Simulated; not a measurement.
# What other settings do to the phonons of PtSe2 monolayer (1T)

Wanted: the effect of changed and faulty phonon settings on PtSe2 monolayer (1T).

Program: an electronic-structure code. Level of theory: DFT PBEsol, scalar-relativistic, plane waves, PAW; PAW set soft_1. Results are calculated unless marked as measured.

## 1. Set-up

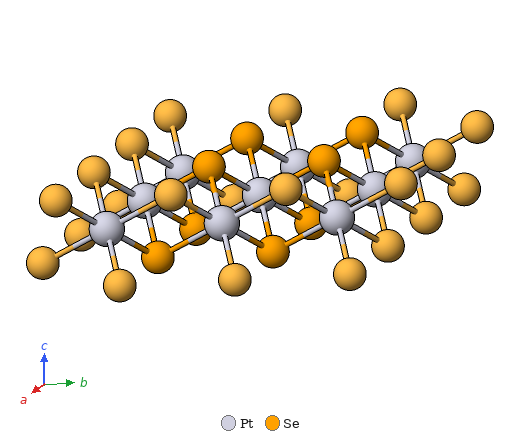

Start, viewed slightly off an axis; platinum light grey, selenium orange. 2×2×1 cells are drawn. Some periodic images of atoms are drawn too.

The cell holds 3 atoms: 1 Pt and 2 Se. Cell: a = 3.700 Å, b = 3.700 Å, c = 29.927 Å, α = 90.0°, β = 90.0°, γ = 120.0°. It derives from PtSe2. Vacuum lies along c.

## 2. Zone-centre response

The cell comes from relaxations at this level that are not shown. The zone centre comes first: it holds the modes that light can see, as far as symmetry allows. The response to a homogeneous field gives the Born charges and the dielectric tensor, and its change with displacement the Raman tensors.

The input, input.yaml:

```yaml
crystal:
  lattice:
    - [3.7002575371, 0.0, 0.0]
    - [-1.8501287686, 3.2045170277, 0.0]
    - [0.0, 0.0, 29.9272]
  atoms:
    - { symbol: Pt, position: [0.0, 0.0, 0.3341441899] }
    - { symbol: Se, position: [0.3333333333, 0.6666666667, 0.3774293408] }
    - { symbol: Se, position: [0.6666666667, 0.3333333333, 0.290859039] }
  periodic: [true, true, false]
kpoints:
  mp_grid: { grid: [12, 12, 1] }
hamiltonian:
  xc: pbesol
  pseudopotentials: { kind: paw, paw: { folder: soft_1 }, xc_functional: pbe }
scf:
  occupations: { method: fixed }
output:
  eigenvalues: true
phonons:
  method: dfpt
  dielectric: true
  raman: true
```

Command:

```
dft run input.yaml --threads 4 --pin off --max-ram 16384MiB --backend cpu --events-out ev --progress --plain --runs-dir out
```

Numbers of over 12 decimals in the logs are rounded to 6 here.

What it wrote:

```text
Warning: phonons.dielectric: true without phonons.rigid_motions: the static dielectric tensor ε⁰ will be withheld (ε∞, Z* and the rows of modes are given); for a crystal or a slab, whose only rigid motions are the translations, set phonons.rigid_motions: translations
Warning: crystal.symmetry: narrowed to the stabiliser of the run's FFT grids — unitary ops 12 → 6. A phonons.method: dfpt run fills in the rows of the dynamical matrix that it does not solve by its symmetry operations, which is exact only for operations that map its FFT grids onto themselves: filled in by any other, the frequencies could depend on the order in which like atoms are typed, or, by more than the grids' own error, on where the crystal sits among the grids' points. Excluded: 6 operations. The run can therefore solve more perturbations, solve them on more k-points, or both, and cost more. [rest of the remark cut]
Engine: dft, aarch64-unknown-linux-gnu
Pseudopotentials: kind: paw
Pseudopotential: Pt, paw, valence charge 18, recommended cutoff 420 eV (normal), soft_1/Pt.paw
Pseudopotential: Se, paw, valence charge 16, recommended cutoff 420 eV (normal), soft_1/Se.paw
Functional definition: PBEsol
  exchange = pbesol_x
  correlation = pbesol_c
Crystal: 3 atoms, lattice volume = 354.863 Å³
Basis set: ecut = 420 eV, 6965 PW (Γ), exchange–correlation on 50×50×432 points (8 copies of the dense FFT grid, shifted against one another)
Bands: 30, of which v1, the nominal top of the filled ones, is band 25 counted from 1 (24 counted from 0)
Symmetry: 12 space group operations
k-points: 43 of 144 (irreducible under 2 space group operations, time reversal used)
Non-local potential: Pt, projectors of the file, l = 0: 3, l = 1: 2, l = 2: 2, l = 3: 1
Non-local potential: Se, projectors of the file, l = 0: 2, l = 1: 2, l = 2: 3, l = 3: 1
PAW form: soft (Blöchl's): semilocal exchange-correlation on the pseudo side does not see the compensation charge
PAW frozen core: Pt, regenerated for the run's functional, and the local potential with it (the file was generated under x = pbe(κ = 0.804, μ = 0.219515), c = pbe(β = 0.066725))
PAW frozen core: Se, regenerated for the run's functional, and the local potential with it (the file was generated under x = pbe(κ = 0.804, μ = 0.219515), c = pbe(β = 0.066725))
PAW one-centre angular grid: Pt, 590 points (default); XC on 64 Gauss nodes
PAW one-centre angular grid: Se, 590 points (default); XC on 64 Gauss nodes
Initial density: superposition of atomic densities (neutral atoms: chi_scale 0, normalization atom)
Initial wavefunctions: pseudopotential atomic-orbital guess
Functional: x = pbesol(κ = 0.804, μ = 0.123457), c = pbesol(β = 0.046)
SCF iter   1: F=—  HF=-23235.817033 eV  |F-HF|=—  |Δ(HF+E_count)|=         —  Δρ=3.42e-2  dr2=4.47e0  ethr=3.10e-3  ⟨swp⟩=6.5  Hψ=5449  notcnv=0  defer=127
preconditioner: auto → Resta (q_TF=auto, 1.968 Å⁻¹)  ε∞=1.9  [insulator: Δε(μ)=1.638 eV  Ē_g=9.498 eV  n_scr=24 (ndim 8)  ℏωp=9.2 eV  f_vac=0.788  ε∞_Penn≈1.9  vacuum switching on, ρ_ref=6.5e-3 e/Å³]
SCF iter   2: F=—  HF=-23235.550658 eV  |F-HF|=—  |Δ(HF+E_count)|=   2.66e-1  Δρ=2.10e-2  dr2=3.17e0  ethr=3.10e-3  ⟨swp⟩=4.4  Hψ=3576  notcnv=0  defer=129
SCF iter   3: F=—  HF=-23234.948354 eV  |F-HF|=—  |Δ(HF+E_count)|=   6.02e-1  Δρ=8.09e-3  dr2=9.31e-2  ethr=3.10e-3  ⟨swp⟩=3.0  Hψ=2620  notcnv=0  defer=129
SCF iter   4: F=—  HF=-23234.923014 eV  |F-HF|=—  |Δ(HF+E_count)|=   2.53e-2  Δρ=6.81e-4  dr2=7.01e-4  ethr=1.86e-4  ⟨swp⟩=3.1  Hψ=2522  notcnv=0  defer=129
SCF iter   5: F=—  HF=-23234.922967 eV  |F-HF|=—  |Δ(HF+E_count)|=   4.74e-5  Δρ=2.15e-4  dr2=1.30e-4  ethr=1.40e-6  ⟨swp⟩=3.9  Hψ=3084  notcnv=0  defer=129
SCF iter   6: F=—  HF=-23234.923021 eV  |F-HF|=—  |Δ(HF+E_count)|=   5.45e-5  Δρ=7.38e-5  dr2=1.97e-5  ethr=2.60e-7  ⟨swp⟩=3.4  Hψ=2690  notcnv=0  defer=129
SCF iter   7: F=—  HF=-23234.923023 eV  |F-HF|=—  |Δ(HF+E_count)|=   2.10e-6  Δρ=1.60e-5  dr2=1.06e-6  ethr=3.95e-8  ⟨swp⟩=3.9  Hψ=3031  notcnv=0  defer=129
SCF iter   8: F=—  HF=-23234.923124 eV  |F-HF|=—  |Δ(HF+E_count)|=   1.01e-4  Δρ=4.74e-6  dr2=5.44e-8  ethr=2.12e-9  ⟨swp⟩=3.2  Hψ=2908  notcnv=0  defer=129
SCF iter   9: F=—  HF=-23234.923124 eV  |F-HF|=—  |Δ(HF+E_count)|=   1.09e-7  Δρ=2.08e-6  dr2=1.96e-8  ethr=1.09e-10  ⟨swp⟩=4.0  Hψ=3017  notcnv=0  defer=129
SCF iter  10: F=—  HF=-23234.923124 eV  |F-HF|=—  |Δ(HF+E_count)|=   1.50e-9  Δρ=1.81e-7  dr2=1.05e-10  ethr=3.92e-11  ⟨swp⟩=2.7  Hψ=2190  notcnv=0  defer=129
SCF iter  11: F=-23234.923124 eV  HF=-23234.923124 eV  |F-HF|=5.82e-11  |Δ(HF+E_count)|=  3.57e-10  Δρ=4.96e-8  dr2=1.14e-11  ethr=1.00e-12  ⟨swp⟩=27.6  Hψ=12985  notcnv=0
SCF 1 converged in 11 iterations: F = -23234.923124 eV  dr2 = 1.14e-11
  greatest PAW one-centre occupation: 1.000 electrons in one spin orbital (limit 2), on the Pt atom at site 0 (counted from 0), in its partial waves of l = 0
DFPT response loops at Γ: preconditioner auto → none (the input reference at scf.mixing.eps_inf says where Resta's filter doesn't serve); β = 0.50; Broyden in place of MSR1
── the response to a field inside a basis, on 16×16×2 k-points: an SCF that follows is theirs, and a resumed run solves both again ──
Bands: 26, of which v1, the nominal top of the filled ones, is band 25 counted from 1 (24 counted from 0)
k-points: 136 of 512 (irreducible under 2 space group operations, time reversal used)
Initial density: handed on by an earlier stage of this run
Initial wavefunctions: pseudopotential atomic-orbital guess (no wavefunctions were taken with the density)
Eigensolver: Dense (136 Hₖ)
SCF iter   1: F=—  HF=-23234.909500 eV  |F-HF|=—  |Δ(HF+E_count)|=         —  Δρ=9.91e-5  dr2=7.65e-6  ethr=1.00e-1
preconditioner: auto → Resta (q_TF=auto, 1.968 Å⁻¹)  ε∞=2.9  [insulator: Δε(μ)=1.398 eV  Ē_g=6.681 eV  n_scr=24 (ndim 8)  ℏωp=9.2 eV  f_vac=0.792  ε∞_Penn≈2.9  vacuum switching on, ρ_ref=3.2e-3 e/Å³]
SCF iter   2: F=—  HF=-23234.909504 eV  |F-HF|=—  |Δ(HF+E_count)|=   3.26e-6  Δρ=5.12e-5  dr2=2.13e-6  ethr=1.53e-8
SCF iter   3: F=—  HF=-23234.909505 eV  |F-HF|=—  |Δ(HF+E_count)|=   1.74e-6  Δρ=1.38e-5  dr2=1.20e-6  ethr=4.27e-9
SCF iter   4: F=—  HF=-23234.909505 eV  |F-HF|=—  |Δ(HF+E_count)|=   1.98e-7  Δρ=3.12e-6  dr2=3.31e-8  ethr=2.41e-9
SCF iter   5: F=—  HF=-23234.909505 eV  |F-HF|=—  |Δ(HF+E_count)|=   2.23e-8  Δρ=8.85e-7  dr2=2.39e-9  ethr=6.63e-11
SCF iter   6: F=-23234.909505 eV  HF=-23234.909505 eV  |F-HF|=7.06e-10  |Δ(HF+E_count)|=   1.22e-8  Δρ=1.46e-7  dr2=7.78e-11  ethr=4.79e-12
SCF 1 converged in 6 iterations: F = -23234.909505 eV  dr2 = 7.78e-11
DFPT response loops at Γ: mixed as the last ones told, above
DFPT response loops at Γ: mixed as the last ones told, above
SCF converged after 11 iterations
Free energy (F): -23234.923124 eV
Harris-Foulkes:  -23234.923124 eV  (|F-HF|=5.82e-11)
Internal energy: -23234.923124 eV  (E = F + TS)
E sigma→0 (E₀):  -23234.923124 eV
Fermi energy:    -5.730635 eV
--- Per-component energies (eV) ---
  E_band       = -1852.847748
  E_kinetic    = 817.372437
  E_local      = -124802.639540  (includes V_loc(G=0)·N_el)
  E_nonlocal   = -497.847394
  E_hartree    = 61890.627761
  E_xc         = -399.672579
  E_vxc        = -450.894433  (∫ρ·V_xc dr)
  E_paw        = -13519.152905  (= ΣΔE_a)
  E_vpaw       = -700.094775  (= ΣTr[D̂ρ^β])
  E_aug_tail   = 0.000399  (compensation charges beyond the density's cutoff)
  E_ewald      = 53274.084763
  E_core_change = 2.303935  (= ΣΔE_core)
  E_smearing   = -0.000000  (= −TS)
  E_closure    = -0.000000  (closes the sum)
  Σ components = -23234.923124   (vs F -23234.923124, Δ=0.00e0)
--- Band table (eV; the first three rows and the last of 43) ---
  k-point 0: bands = [... 21 lower, -6.9642, -6.3560, -5.7343, -5.7343, -2.6484, -2.6484, -1.0970 (-1.0970°), -0.4974, ... 1 higher]
  k-point 1: bands = [... 21 lower, -7.2285, -6.2168, -5.7766, -5.7306, -3.1812, -2.7713, -0.8288 (-0.8290°), -0.2980, ... 1 higher]
  k-point 2: bands = [... 21 lower, -7.7126, -5.9528, -5.8912, -5.8065, -4.0502, -2.9905, -0.2718 (-0.2725°), 0.0169, ... 1 higher]
  k-point 42: bands = [... 21 lower, -8.0246, -7.6902, -7.1669, -6.1588, -4.1780, -3.4356, 0.4374, 1.2255, ... 1 higher]
  ° read free of the cell's end (the report's vacuum.weakly_bound_levels)
--- Phonons (Γ-DFPT): 6 representative perturbations + reference, on 43 of 144 k-points (Σ response iterations 30) ---
  ASR residual: 1.797e-4 → 0.000e0 eV/Å²; symmetrization residual: 1.564e-4 eV/Å²
  The last average, over the group as it would stand without the narrowing to the FFT grids, took up to 8.867e-6 eV/Å² of the zone centre's force constants
  ASR residual per site (eV/Å²): 1.80e-4 5.42e-5 5.32e-5
  Γ frequencies (cm⁻¹): 0.00 0.00 0.00 178.41 178.41 204.67 225.12 225.12 230.36
  ε∞ (high-frequency dielectric tensor):
        4.274851    -0.000000    -0.000000
        0.000000     4.274851    -0.000000
       -0.000000    -0.000000     1.162693
  α∞ (the layer's polarisability for a field applied outside it; Å, Gaussian; ε∞ is over the cell's 29.927 Å):
        7.799158    -0.000000    -0.000000
        0.000000     7.799158    -0.000000
       -0.000000    -0.000000     0.387458
  ε⁰ (static dielectric tensor): not given — the deck does not say what the cell's rigid motions are, and on a molecule in a box or a wire the rigid rotations would enter the sum over the modes at Γ. For a crystal or a slab, whose only rigid motions are the translations, set phonons.rigid_motions: translations.
  Born effective charges Z* (e; rows j = field, columns β = displacement):
    site 0:
         2.13852    0.00000    0.00000
         0.00000    2.13852    0.00000
        -0.00000   -0.00000   -0.02063
    site 1:
        -1.06926   -0.00000   -0.00000
        -0.00000   -1.06926   -0.00000
         0.00000    0.00000    0.01031
    site 2:
        -1.06926   -0.00000   -0.00000
        -0.00000   -1.06926   -0.00000
         0.00000    0.00000    0.01031
  Z* charge neutrality: 2.686e-3 e pre-enforcement
  solved inside a basis spanned on kpoints, on 16×16×2 k-points: ε∞ is read to err by 1.5e-2, Z* by 2.1e-2 e (field_mesh: kpoints solves on kpoints); Z* is corrected for what the basis lacks
  Raman tensors (in the event stream and the table raman_tensors.tsv): an entry may err by 4.3e0 Å², one of the second-order susceptibility by 6.4e-20 pm/V (basis, points and sum rule); their sum over the sites missed zero by 7.105e-15 Å² ahead of its enforcement
  optical modes at Γ without the LO–TO term, one row a degenerate level:
      ω (cm⁻¹)  modes    IR ((D/Å)²/amu)  static Raman (Å⁴/amu)  depolarisation
        178.41      2             0.0000              1709.2216           0.750
        204.67      1             0.0000                 8.5619           0.053
        225.12      2             2.4177                 0.0000               —
        230.36      1             0.0001                 0.0000               —
```

Wall time 22 min (4 threads of Arm Neoverse V1, shared host); peak memory 3.9 GiB; 87 min of CPU time.

Numbers from this step:

* gap on the k-mesh: 1.417 eV
* sum-rule residual before enforcement: 1.80e-4 eV/Å²
* miss of the charge sum rule: 0.002686 e
* estimated error of the dielectric tensor: 0.01470
* estimated error of the Born charges: 0.02056 e
* point group: -3m
* area per atom: 3.953 Å²
* highest optical mode at the zone centre (no LO-TO term): 230.4 cm⁻¹
* lowest optical zone-centre mode: 178.4 cm⁻¹
* largest Born charge (third of the trace): 1.419 e

Without the LO-TO term. Patterns of degenerate modes are one choice out of their space. The modes at Γ (shares of kinetic energy by element, %):

| mode | frequency (cm⁻¹) | symmetry | Pt % | Se % |
| --- | --- | --- | --- | --- |
| 1 | 0.0 | acoustic | 55 | 45 |
| 2 | 0.0 | acoustic | 55 | 45 |
| 3 | 0.0 | acoustic | 55 | 45 |
| 4 | 178.4 | Eg | 0 | 100 |
| 5 | 178.4 | Eg | 0 | 100 |
| 6 | 204.7 | A1g | 0 | 100 |
| 7 | 225.1 | Eu | 45 | 55 |
| 8 | 225.1 | Eu | 45 | 55 |
| 9 | 230.4 | A2u | 45 | 55 |

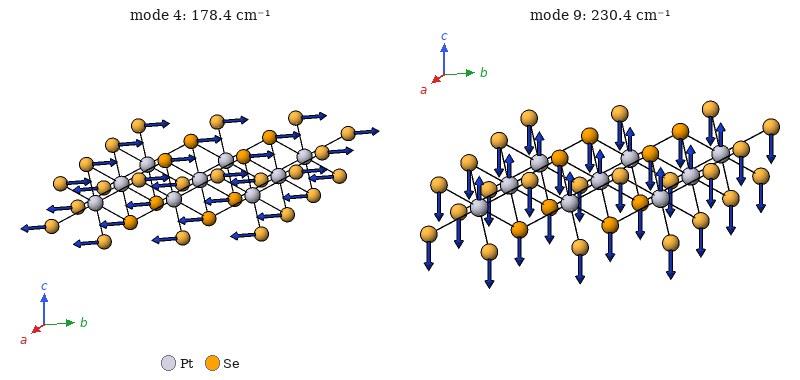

Displacement patterns of modes 4 and 9 at Γ; arrows are exaggerated. 2×2×1 cells are drawn. Some periodic images of atoms are drawn too.

Before it was imposed, the acoustic sum rule was missed by 1.8e-4 eV/Å² and the charge sum rule by 0.0027 e. Small misses are needed for a sound result but don't prove that mesh and cutoff are converged. The lowest optical mode is real, 178 cm⁻¹.

## 3. Response at finite wavevector

Stability and thermal properties need the whole zone. Linear response on a 6×6×1 q mesh gives force constants as far as a supercell of that size would, and the tensors from the zone-centre run are typed in so that the long-range dipole term is interpolated apart.

input.yaml, the sections that differ from step 2:

```yaml
phonons:
  method: dfpt
  qmesh: [6, 6, 1]
  temperatures: { t_max: 1000, t_step: 50 }
  qpath:
    path:
      - [0.0, 0.0, 0.0]
      - [0.5, 0.0, 0.0]
      - [0.33333333, 0.33333333, 0.0]
      - [0.0, 0.0, 0.0]
    npoints: 10
  isolated: true
  non_analytic_term:
    high_frequency_dielectric_tensor: [[4.2749, 0.0, 0.0], [0.0, 4.2749, 0.0], [0.0, 0.0, 1.1627]]
    born_effective_charges:
      - { species: Pt, tensor: [[2.1385, 0.0, 0.0], [0.0, 2.1385, 0.0], [0.0, 0.0, -0.0206]] }
      - { species: Se, tensor: [[-1.0693, 0.0, 0.0], [0.0, -1.0693, 0.0], [0.0, 0.0, 0.0103]] }
      - { species: Se, tensor: [[-1.0693, 0.0, 0.0], [0.0, -1.0693, 0.0], [0.0, 0.0, 0.0103]] }
    source: "zone-centre run at this cell"
# crystal, kpoints, hamiltonian, scf, output: as in step 2
```

What it wrote:

```text
Warning: phonons: the dynamical matrix that this run interpolates holds no multipole term above the dipole-dipole one, and a site of this crystal is no centre of inversion, so its interpolated transverse optical and acoustic branches and sound speeds can stay off near Gamma, and the density of states and the thermodynamics with them. What a run solves at a wave vector of phonons.qpoints, Gamma apart, where the deck admits one, is free of this, and under fd what a larger phonons.supercell samples
[...]
Crystal: 3 atoms, lattice volume = 354.863 Å³
Basis set: ecut = 420 eV, 6965 PW (Γ), exchange–correlation on 50×50×432 points (8 copies of the dense FFT grid, shifted against one another)
Bands: 30, of which v1, the nominal top of the filled ones, is band 25 counted from 1 (24 counted from 0)
Symmetry: 12 space group operations
k-points: 19 of 144 (irreducible under 6 space group operations, time reversal used)
[...]
SCF iter   1: F=—  HF=-23235.817376 eV  |F-HF|=—  |Δ(HF+E_count)|=         —  Δρ=3.41e-2  dr2=4.45e0  ethr=3.10e-3  ⟨swp⟩=6.5  Hψ=2379  notcnv=0  defer=55
[...]
SCF iter  12: F=-23234.923124 eV  HF=-23234.923124 eV  |F-HF|=6.55e-11  |Δ(HF+E_count)|=  3.64e-12  Δρ=7.35e-9  dr2=1.85e-13  ethr=1.00e-12  ⟨swp⟩=7.2  Hψ=2679  notcnv=0
SCF 1 converged in 12 iterations: F = -23234.923124 eV  dr2 = 1.85e-13
[...]
NSCF: frozen V_eff on 19 k-points
[...]
DFPT response loops at q = (0, 0, 0) (fractional): preconditioner auto → none (the input reference at scf.mixing.eps_inf says where Resta's filter doesn't serve); β = 0.50; Broyden in place of MSR1
[...]
SCF converged after 12 iterations
Free energy (F): -23234.923124 eV
[...]
Internal energy: -23234.923124 eV  (E = F + TS)
E sigma→0 (E₀):  -23234.923124 eV
Fermi energy:    -5.730634 eV
[...]
--- Band table (eV; the first three rows and the last of 19) ---
  k-point 0: bands = [... 21 lower, -6.9642, -6.3560, -5.7343, -5.7343, -2.6484, -2.6484, -1.0970 (-1.0970°), -0.4974, ... 1 higher]
  k-point 1: bands = [... 21 lower, -7.2285, -6.2168, -5.7766, -5.7306, -3.1812, -2.7713, -0.8288 (-0.8290°), -0.2980, ... 1 higher]
  k-point 2: bands = [... 21 lower, -7.7126, -5.9528, -5.8912, -5.8065, -4.0502, -2.9905, -0.2718 (-0.2725°), 0.0169, ... 1 higher]
  k-point 18: bands = [... 21 lower, -8.3357, -8.0480, -6.7135, -6.7135, -3.8934, -3.8934, 0.4742, 2.5016, ... 1 higher]
  ° read free of the cell's end (the report's vacuum.weakly_bound_levels)
--- Phonons (Γ-DFPT): 6 representative perturbations + reference (Σ response iterations 26) ---
  ASR residual: 3.640e-5 → 0.000e0 eV/Å²; symmetrization residual: 1.569e-5 eV/Å²
[...]
ASR residual per site (eV/Å²): 1.36e-5 3.64e-5 2.56e-5
  Γ frequencies (cm⁻¹): 0.00 0.00 0.00 178.41 178.41 204.67 225.12 225.12 230.36
--- Phonons (arbitrary-q DFPT): 7 irreducible q on the 6×6×1 mesh ---
  q = [0.0000, 0.0000, 0.0000] (star 1, of the zone-centre solve; hermiticity 1.84e-6, symmetrization 1.50e-10, taken by the last average 3.58e-7): -0.00 0.00 0.00 178.41 178.41 204.67 225.12 225.12 230.36
  q = [0.0000, 0.1667, 0.0000] (star 6, 9 solved perturbations on 78 of 144 k-point pairs; hermiticity 1.83e-6, symmetrization 3.40e-10, taken by the last average 4.58e-7): 18.39 40.90 65.95 181.92 189.86 205.55 219.94 220.73 227.83
[...]
q = [0.1667, 0.1667, 0.0000] (star 6, 6 solved perturbations in 666 linear systems a pass and spin channel, the states on 144 of 144 k-point pairs; hermiticity 1.96e-6, symmetrization 1.57e-10, taken by the last average 8.48e-7): 41.88 76.13 106.78 188.36 191.43 205.57 212.99 219.67 221.95
[...]
sum rule: each row above includes the acoustic sum rule's correction from the zone centre's row sums; it moved no ω² by more than (0.35 cm⁻¹)²
  mesh force constants: q→R imaginary residual 1.87e-18; ASR residual 3.640e-5 → 0.000e0 eV/Å²; symmetrization residual 1.066e-14 eV/Å²
  interpolated dispersion: 31 rows × 9 modes
  density of states and harmonic sums: on the 24×24×1 q-mesh, interpolated from the force constants of a 6×6×1 supercell (with the dipole–dipole term of supplied tensors)
  largest difference from the sums on the solved wave vectors: F 2.61e-2 eV, S 3.20e-5 and C_V 5.83e-6 eV/K
  zero-point energy: 0.092073 eV/cell   skipped modes (ω ≤ 0): 4, of them read as no rigid motion or as one in doubt: 1 (1.042e-2 modes/cell left out, lowest -1.19 cm⁻¹)   left out of the sums: 1.74e-3 of the cell's modes: C_V's classical limit lies that fraction below 3 k_B per atom; for a crystal, a wire or a layer, F and S can be off by more, and a phonons.interpolated_qmesh denser along its periods is the remedy for the sampling
```

Wall time 25 min (4 threads); peak memory 3.3 GiB; 1.6 h of CPU time.

Numbers from this step:

```
sum-rule residual before enforcement                    : 3.64e-5 eV/Å²
lowest frequency on the path                            : -0.8259 cm⁻¹
highest frequency on the path or at a solved wavevector : 230.4 cm⁻¹
mean frequency                                          : 165.2 cm⁻¹
lowest mode on the q mesh (acoustic modes at Γ apart)   : 18.39 cm⁻¹
zero-point energy per atom                              : 30.69 meV
heat capacity at 300 K                                  : 23.48 J/(mol atoms K)
vibrational entropy at 300 K                            : 34.51 J/(mol atoms K)
```

Frequencies (cm⁻¹) solved at each irreducible wavevector; negative means imaginary. Frequencies by wavevector, by row:

| q in reciprocal lattice units | star | mode 1 | mode 2 | mode 3 | mode 4 | mode 5 | mode 6 | mode 7 | mode 8 | mode 9 |
| --- | --- | --- | --- | --- | --- | --- | --- | --- | --- | --- |
| 0 0 0 | 1 | 0 | 0 | 0 | 178.4 | 178.4 | 204.7 | 225.1 | 225.1 | 230.4 |
| 0 0.1667 0 | 6 | 18.4 | 40.9 | 66 | 181.9 | 189.9 | 205.6 | 219.9 | 220.7 | 227.8 |
| 0 0.3333 0 | 6 | 55.5 | 80 | 124 | 178.9 | 190.5 | 208.2 | 217.1 | 218 | 221.6 |
| 0 -0.5 0 | 3 | 77.8 | 99.3 | 161.5 | 168.8 | 169.8 | 207 | 210.1 | 220.1 | 226.9 |
| 0.1667 0.1667 0 | 6 | 41.9 | 76.1 | 106.8 | 188.4 | 191.4 | 205.6 | 213 | 219.7 | 221.9 |
| 0.1667 0.3333 0 | 12 | 70.1 | 110 | 145.2 | 176.6 | 181.2 | 205.4 | 212.2 | 217.2 | 221.7 |
| 0.3333 0.3333 0 | 2 | 76.8 | 139.9 | 139.9 | 178.2 | 178.2 | 210.6 | 210.6 | 212.8 | 214.7 |

Symmetry leaves 7 wavevectors to solve. The lowest mode among them, the acoustic zeros apart, lies at q = (0, 0.167, 0) and is real, 18.4 cm⁻¹.

[end of part 1 of 2]

[Logs are printed without paths, hosts, clocks, repeated set-up lines and the standing remarks that a program may print on its own settings, such as how far it seeks lower states.]

[Hosts, paths, dates, database ids (printed as entryN), source tags and the programs' standing remarks are cut or masked in the printed files.]
